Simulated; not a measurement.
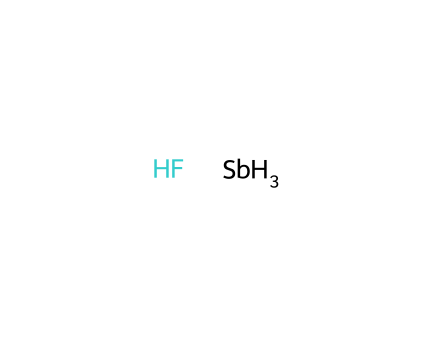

Structural formula above. The computed structure is the end point of a PBE-D4/def2-SVP optimisation. No frequency run is at hand to confirm it as a minimum.

What does the molecule look like in three dimensions?

It has 6 atoms: 1 fluorine, 4 hydrogen and 1 antimony (FH₄Sb). SMILES: `F.[SbH3]`. Judged by distances it falls into 2 fragments: HF, SbH3. Coordination: 1 Sb trigonal pyramidal.

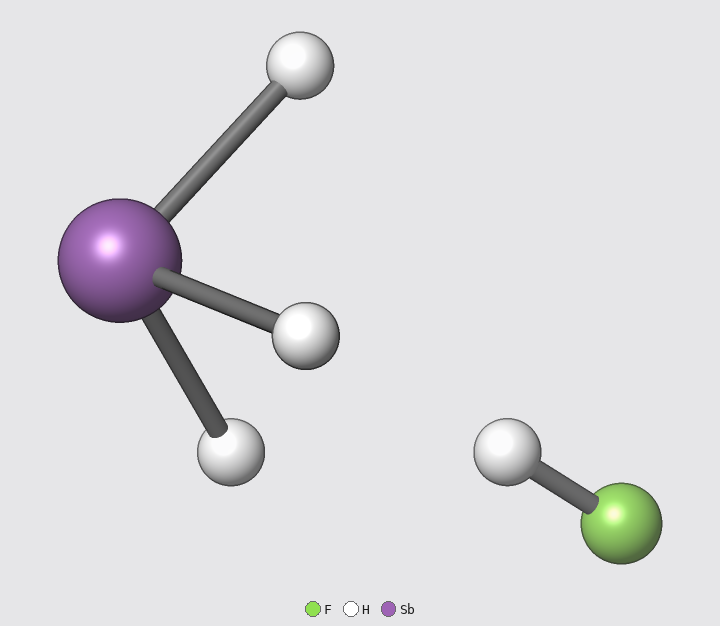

Time and hardware: the calculation behind this (6 atoms in its input) needed 13 s on 2 threads (processor not recorded). The program was a development build.
